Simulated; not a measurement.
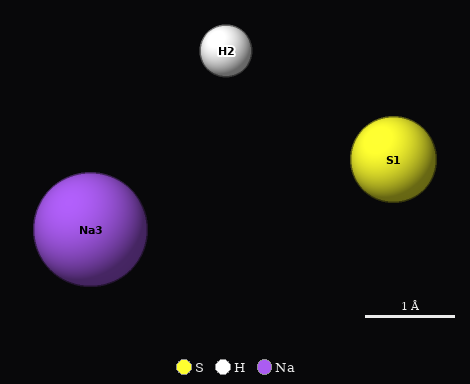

Fig. 1: The structure (ball-and-stick view, seen at a tilt; atoms are numbered from 1 in the order of the input).

**NaHS: a changed input and its effect**

System: NaHS, multiplicity 3.
Method of run 1: UHF/def2-SVPD.

Text and figures count atoms from 1; the logs count them from 0 in places.

**The input, run 1**
```yaml
crystal:
  periodic: [false, false, false]
  atoms:
    - { symbol: S, position_ang: [-2.739, 0.0, 0.0] }
    - { symbol: H, position_ang: [0.0, 0.0, 0.0] }
    - { symbol: Na, position_ang: [0.0, 2.551, 0.0] }
magnetization:
  spin_polarized: true
  initial_magnetization: 2
basis:
  gaussian: { orbitals: def2-SVPD }
hamiltonian:
  xc: hf
output:
  forces: true
```

Command:
```bash
dft run input.yaml --threads 1 --pin off --max-ram 2560MiB --backend cpu --events-out ev --progress --plain --runs-dir out
```

Hardware: 1 thread of Intel Xeon @ 2.90GHz (Ice Lake), 16 GiB of memory available, shared host.

**Output (run 1)**
```
Engine: dft, x86_64-unknown-linux-gnu
Functional definition: HF
  exchange = exact_x
  correlation = 0
483 factors; integrals over basis functions are off by at most 5.6e-4 eV
mean field evaluation 1: about -15229.3973 eV, gradient 6.3e0 eV
mean field evaluation 2: about -15229.4027 eV, gradient 6.3e0 eV
mean field evaluation 4: about -15229.9180 eV, gradient 1.1e0 eV
mean field evaluation 8: about -15229.9685 eV, gradient 2.8e-1 eV
mean field evaluation 16: about -15229.9804 eV, gradient 8.3e-6 eV
mean field evaluation 32: about -15229.9423 eV, gradient 9.3e-2 eV
mean field evaluation 64: about -15229.2353 eV, gradient 1.6e0 eV
mean field evaluation 96: about -15229.5000 eV, gradient 6.9e-1 eV
mean field evaluation 128: about -15229.9702 eV, gradient 2.3e-1 eV
mean field evaluation 160: about -15228.1883 eV, gradient 6.1e-1 eV
mean field evaluation 192: about -15229.2715 eV, gradient 6.4e0 eV
mean field evaluation 224: about -15229.9450 eV, gradient 5.3e-1 eV
mean field evaluation 256: about -15229.9804 eV, gradient 3.7e-5 eV
mean field evaluation 288: about -15228.3532 eV, gradient 4.6e-4 eV
mean field -15229.98041374 eV, -559.6914569535 hartree, gradient 5.4e-6 eV, S^2 2.147143; 7 other end points of the search recorded, 0 dependent functions left out
the calculation of the forces begins
reference -15229.98041374 eV, -559.6914569535 hartree; 15, 13 occupied and 38, 40 virtual orbitals, 483 factors
Total energy: -15229.98041374 eV, -559.6914569535 hartree
Atom 0 at    -2.739000     0.000000     0.000000 Å, force     0.497671     0.309632     0.000000 eV/Å
Atom 1 at     0.000000     0.000000     0.000000 Å, force    -0.165220     0.682138     0.000000 eV/Å
Atom 2 at     0.000000     2.551000     0.000000 Å, force    -0.332451    -0.991770    -0.000000 eV/Å
Dipole moment:     0.890066     1.853831     0.000000 e Å
```

The input of run 2 differs as follows (lines with − go, lines with + come):
```diff
-    - { symbol: S, position_ang: [-2.739, 0.0, 0.0] }
+    - { symbol: S, position_ang: [-2.92, 0.0, 0.0] }
-    - { symbol: Na, position_ang: [0.0, 2.551, 0.0] }
+    - { symbol: Na, position_ang: [0.0, 1.576, 0.0] }
```

Predict how the results change.

With the same method and basis, run 2 lies 2.4 kcal/mol higher. The largest force goes from 1.046 to 3.145 eV/Å.

**Output (run 2)**
```
Engine: dft, x86_64-unknown-linux-gnu
Functional definition: HF
  exchange = exact_x
  correlation = 0
483 factors; integrals over basis functions are off by at most 6.3e-4 eV
mean field evaluation 1: about -15229.3585 eV, gradient 5.5e0 eV
mean field evaluation 2: about -15229.3724 eV, gradient 5.5e0 eV
mean field evaluation 4: about -15229.8240 eV, gradient 9.3e-1 eV
mean field evaluation 8: about -15229.8612 eV, gradient 2.7e-1 eV
mean field evaluation 16: about -15229.8742 eV, gradient 3.9e-6 eV
mean field evaluation 32: about -15229.8390 eV, gradient 9.3e-2 eV
mean field evaluation 64: about -15229.3231 eV, gradient 3.9e-1 eV
mean field evaluation 96: about -15229.6971 eV, gradient 1.0e0 eV
mean field evaluation 128: about -15229.3539 eV, gradient 1.8e0 eV
mean field evaluation 160: about -15229.7790 eV, gradient 2.2e-1 eV
mean field evaluation 192: about -15229.8380 eV, gradient 4.4e-1 eV
mean field evaluation 224: about -15229.8742 eV, gradient 6.5e-5 eV
mean field evaluation 256: about -15227.3055 eV, gradient 8.4e-1 eV
mean field -15229.87419959 eV, -559.6875536553 hartree, gradient 3.9e-6 eV, S^2 2.040793; 7 other end points of the search recorded, 0 dependent functions left out
the calculation of the forces begins
reference -15229.87419959 eV, -559.6875536553 hartree; 15, 13 occupied and 38, 40 virtual orbitals, 483 factors
Total energy: -15229.87419959 eV, -559.6875536553 hartree
Atom 0 at    -2.920000     0.000000     0.000000 Å, force     0.268443     0.075919     0.000000 eV/Å
Atom 1 at     0.000000     0.000000     0.000000 Å, force    -0.127781    -3.142070     0.000000 eV/Å
Atom 2 at     0.000000     1.576000     0.000000 Å, force    -0.140662     3.066151    -0.000000 eV/Å
Dipole moment:     0.327505     1.258818     0.000000 e Å
```

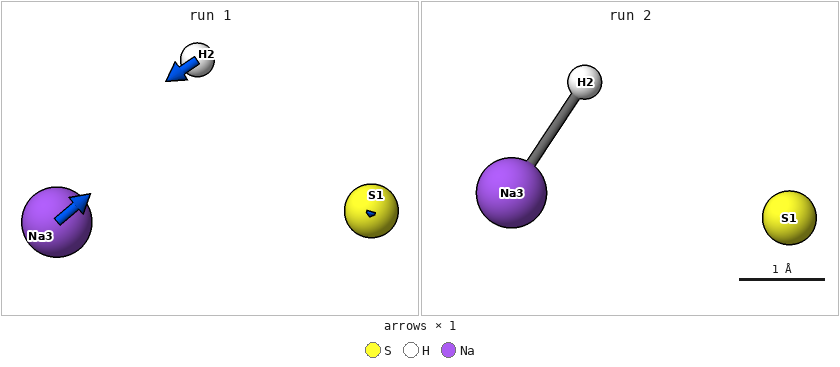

Fig. 2: The two input geometries at one scale (ball-and-stick view, seen on its broad side). The blue arrows on the first give the shifts of the atoms after the best rigid fit, at true length. The atom that moves furthest after the best rigid fit is Na3 (0.54 Å). Largest moves by element: Na 0.54 Å, H 0.47 Å, S 0.09 Å. Among the contacts that change: H2–Na3 2.551 → 1.576 Å.

**The two runs side by side**

| quantity | run 1 | run 2 |
| --- | --- | --- |
| outcome | converged | converged |
| total energy (hartree) | −559.691457 | −559.687554 |
| ⟨S²⟩ | 2.147 | 2.041 |
| largest force (eV/Å) | 1.046 | 3.145 |
| basis functions | 53 | 53 |
| wall time (shared host) | 3 s | 2.6 s |
